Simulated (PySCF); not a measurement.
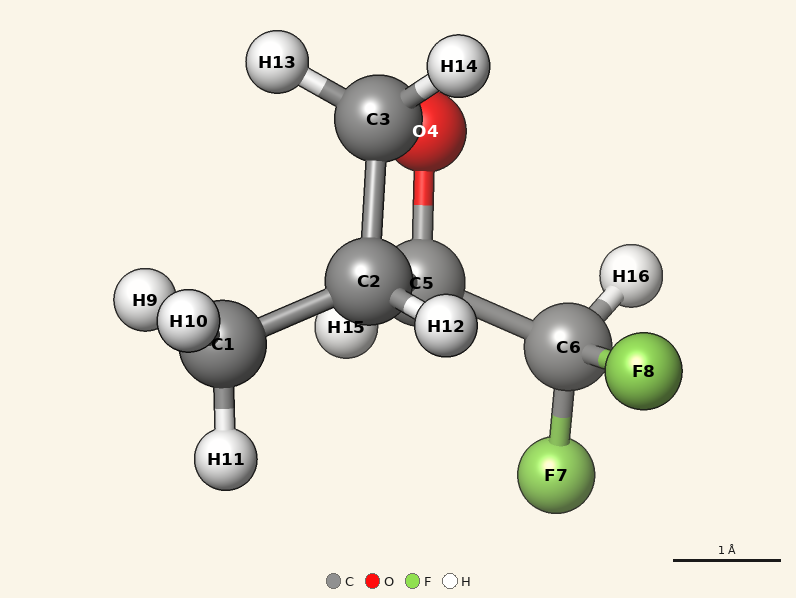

Orthographic view with a scale bar. Geometry: an image of a reaction path computed with GFN2-xTB, not a minimum.

Reconstruct the coordinates (Å) as seen: x to the right, y up, z towards the viewer, origin at the mean of the atomic positions.

```xyz
16
C5H8F2O
C   -1.61  -0.60   0.88
C   -0.23  -0.01   0.63
C   -0.15   1.52   0.49
O    0.29   1.40  -0.87
C    0.26  -0.02  -0.83
C    1.64  -0.62  -1.11
F    1.52  -1.83  -1.72
F    2.35  -0.85   0.02
H   -2.34  -0.18   0.18
H   -1.93  -0.38   1.89
H   -1.58  -1.68   0.74
H    0.49  -0.42   1.33
H   -1.10   2.05   0.56
H    0.61   2.01   1.11
H   -0.45  -0.44  -1.56
H    2.23   0.04  -1.75
```

The PBE0/pcSseg-1 NMR shielding run behind this (16 atoms in its input) took 22 s (wall time) on one thread of Intel Xeon Platinum 8375C, with a peak memory of 0.84 GiB. The host was shared with other jobs, which can slow a run.
